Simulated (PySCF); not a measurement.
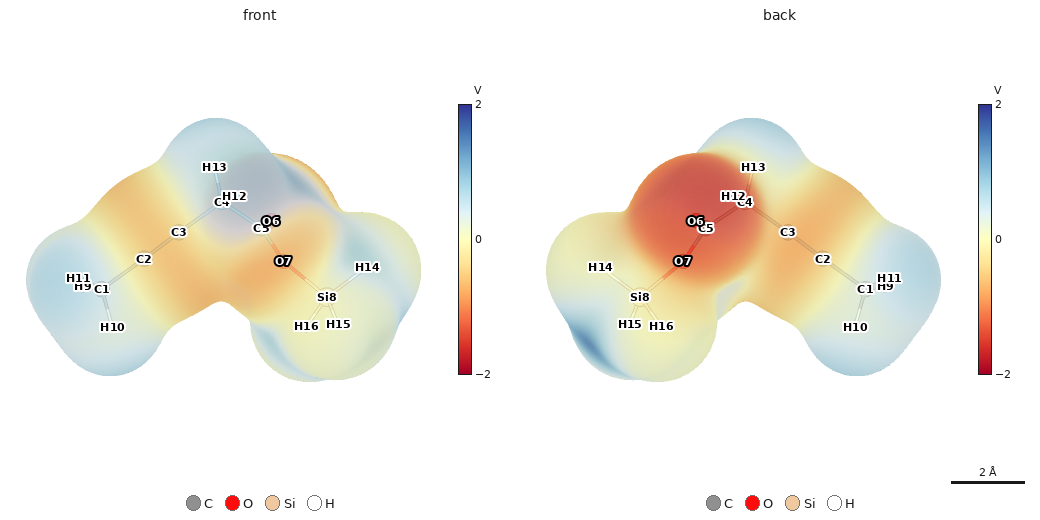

Figure 1: C$_{5}$H$_{8}$O$_{2}$Si (SMILES CC#CCC(=O)O[SiH3]). The electrostatic potential painted on the density surface at 0.001 e/bohr³, seen from the front and from behind; the colour scale runs from red (negative) to blue (positive).

Geometry: GFN2-xTB.

Theory: PySCF, CAM-B3LYP/def2-SVPD, SCF density, gas phase.

```yaml
atoms:
  - { symbol: C, position_ang: [3.2590, 0.7925, 0.3224] }
  - { symbol: C, position_ang: [2.0919, -0.0586, 0.2480] }
  - { symbol: C, position_ang: [1.1444, -0.7907, 0.1993] }
  - { symbol: C, position_ang: [-0.0323, -1.6394, 0.1164] }
  - { symbol: C, position_ang: [-1.1391, -0.8232, -0.5207] }
  - { symbol: O, position_ang: [-1.4325, -0.8636, -1.6846] }
  - { symbol: O, position_ang: [-1.7496, -0.0264, 0.3420] }
  - { symbol: Si, position_ang: [-2.9560, 1.0227, -0.1173] }
  - { symbol: H, position_ang: [3.8126, 0.5880, 1.2384] }
  - { symbol: H, position_ang: [2.9560, 1.8391, 0.3189] }
  - { symbol: H, position_ang: [3.9082, 0.6090, -0.5332] }
  - { symbol: H, position_ang: [-0.3352, -1.9490, 1.1193] }
  - { symbol: H, position_ang: [0.1794, -2.5116, -0.5058] }
  - { symbol: H, position_ang: [-4.0618, 0.2605, -0.6857] }
  - { symbol: H, position_ang: [-3.2381, 1.5750, 1.1998] }
  - { symbol: H, position_ang: [-2.4146, 1.9846, -1.0688] }
```

### Describe the electrostatic potential map.

The most negative region (about −1.5 V, or −35 kcal/mol for a unit charge) lies over O6, the most positive (about +1.2 V, or +28 kcal/mol for a unit charge) over Si8. O6 is a likely acceptor of a hydrogen bond.

### What dipole moment does the calculation give?

Its dipole moment is 2.07 D.

Timing: the TDDFT CAM-B3LYP/def2-SVPD run behind this (16 atoms in its input) took 2.6 min of wall time on one thread of Intel Xeon at 2.5 GHz, with a peak memory of 1.1 GiB. The host was shared with other jobs, which can slow a run.
